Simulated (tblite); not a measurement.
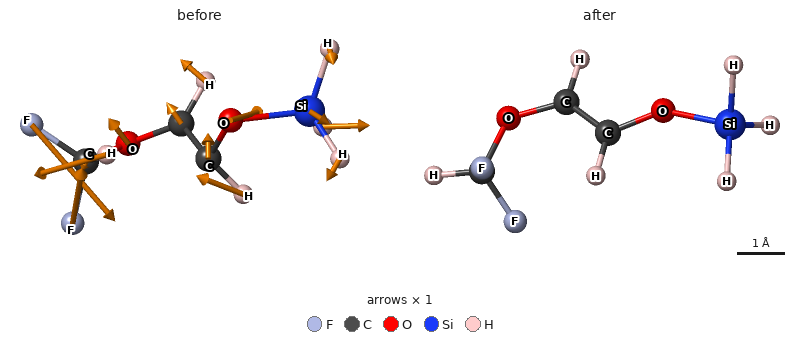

The structure of C₃H₆F₂O₂Si (charge +1, multiplicity 2) before (left) and after (right) a relaxation, at one scale. The orange arrows give the displacements, at their true length.

Style: ball-and-stick. Shown at a tilt.

Computed with GFN2-xTB geometry optimisation, gas phase (tblite 0.8.0). 

**What changed between the two?**

An F atom moves most after the best rigid fit: 2.76 Å. Largest moves by element: F 2.76 Å, H 2.15 Å, O 1.32 Å, C 0.61 Å, Si 0.53 Å. Among the contacts that change: C–Si 2.501 → 2.803 Å, C–O 1.395 → 1.291 Å, C–C 1.483 → 1.382 Å, C–O 1.388 → 1.321 Å. Bond angles that change, for instance: C–O–Si 105.7° → 142.0°, C–O–C 106.7° → 121.3°, O–Si–H 110.6° → 96.9°. Among other motions, groups turn about O–Si by about 95°, C–O by about 45°. After 197 geometry steps the energy has fallen by 83.1 kcal/mol. Cost: 1.1 s on 1 thread of Arm Neoverse V2 (shared host).
